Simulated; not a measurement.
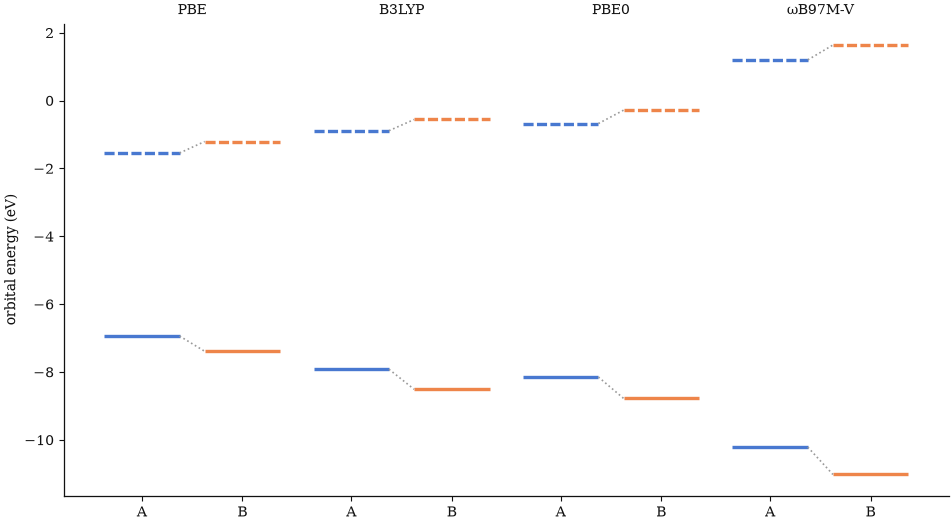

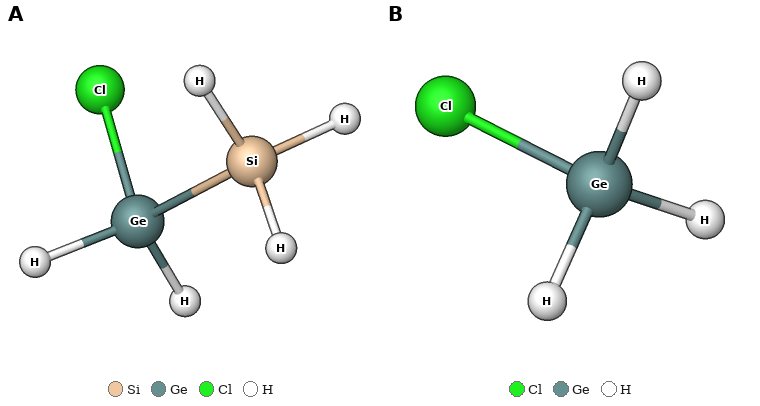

One change: A, GeSiH₅Cl (SMILES [SiH3][GeH2][Cl]), becomes B, GeH₃Cl (SMILES [Cl][GeH3]). SiH₃ on Ge is replaced by H. HOMO (solid) and LUMO (dashed) computed in def2-TZVPP at PBE0-D4/def2-TZVP geometries, both minima by their frequencies, gas phase. Empty levels above zero depend strongly on the basis.

Question: What does the change do to HOMO and LUMO?

Answer: PBE: the HOMO falls by 0.45 eV, the LUMO rises by 0.34 eV, and the separation goes from 5.39 to 6.18 eV. B3LYP: the HOMO falls by 0.59 eV, the LUMO rises by 0.33 eV, and the separation goes from 7.03 to 7.95 eV. PBE0: the HOMO falls by 0.63 eV, the LUMO rises by 0.39 eV, and the separation goes from 7.47 to 8.49 eV. ωB97M-V: the HOMO falls by 0.81 eV, the LUMO rises by 0.44 eV, and the separation goes from 11.41 to 12.66 eV.

Question: Do the functionals agree on the effect?

Answer: They agree on the direction for both levels; the HOMO shift lies between −0.81 and −0.45 eV and the LUMO shift between 0.33 and 0.44 eV, while the separations themselves differ by up to 6.5 eV between functionals.
